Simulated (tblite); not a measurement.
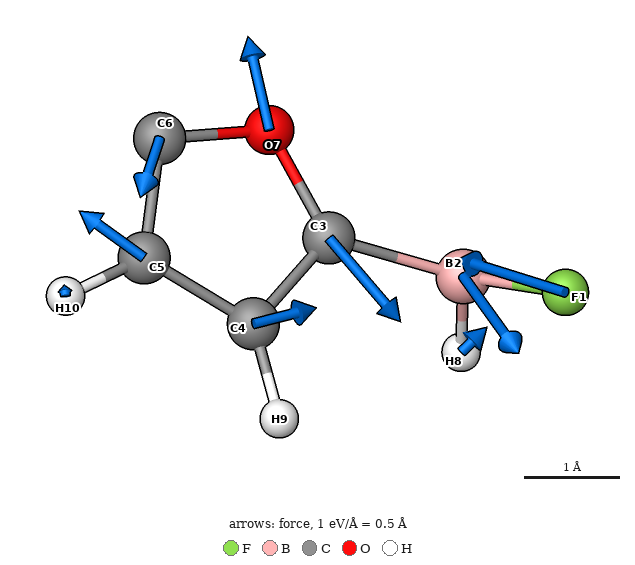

Starting geometry of C4H3BFO (multiplicity 2) with the computed forces as blue arrows. A ball-and-stick model, seen at a tilt.

Theory: tblite, GFN2-xTB geometry optimisation, gas phase. 

What follows when this structure is relaxed?

Answer. It isn't relaxed: the largest force vector, on F1, is 3.26 eV/Å. The final displacements have little in common with the starting forces (cosine between the two patterns 0.21). The energy falls by 100.9 kJ/mol in 70 geometry steps. H8 moves most after the best rigid fit: 1.48 Å. Largest moves by element: H 1.48 Å, F 1.14 Å, O 0.44 Å, C 0.37 Å, B 0.09 Å. Some distances before and after: F1–B2 1.444 → 1.322 Å, C3–O7 1.303 → 1.378 Å, B2–C3 1.574 → 1.528 Å, C4–C5 1.382 → 1.411 Å. Among the angles between lasting bonds that change: B2–C3–C4 121.7° → 131.9°, C3–B2–H8 114.8° → 124.3°, B2–C3–O7 128.6° → 120.7°.

The GFN2-xTB geometry optimisation behind this (10 atoms in its input) took 0.23 s of wall time on one thread of Arm Neoverse V2, with a peak memory of 0.18 GiB. The host was shared with other jobs, which can slow a run.
